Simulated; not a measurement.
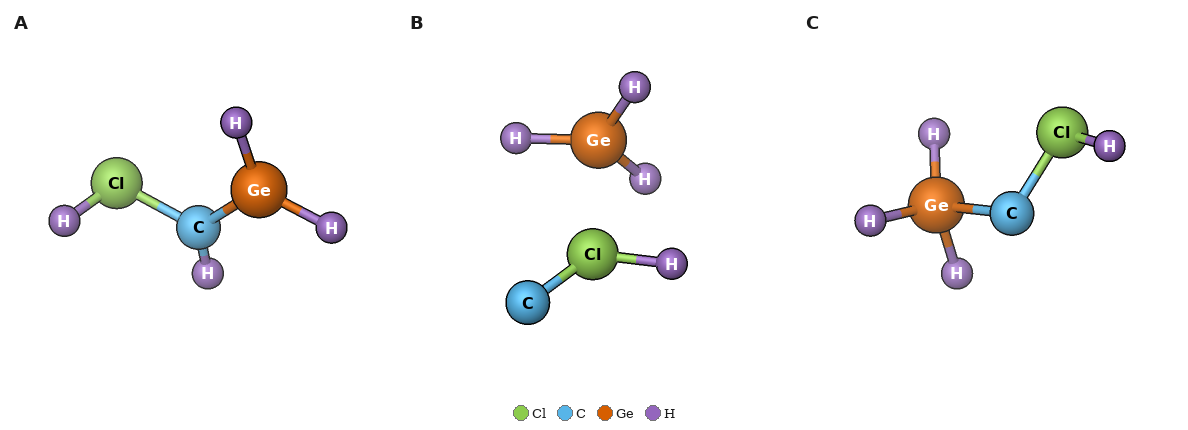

3 stationary structures of one formula. State: charge +1, singlet. Geometries: PBE-D4/def2-SVP. Electronic energies: PBE-D4/def2-SVP, without zero-point energy. No frequency run is at hand to confirm each as a minimum. Each is one conformer, not always the lowest.

Which structure is the most stable?

A is lowest (C1); C lies 272.9 kJ/mol above it, B lies 538.7 kJ/mol above it (Cs).

Run times: 3 timed runs behind this (inputs of 7 atoms) took 13 to 17 s of wall time each, on 2 threads of Arm Neoverse V1. The hosts were shared with other jobs. The program was a development build.
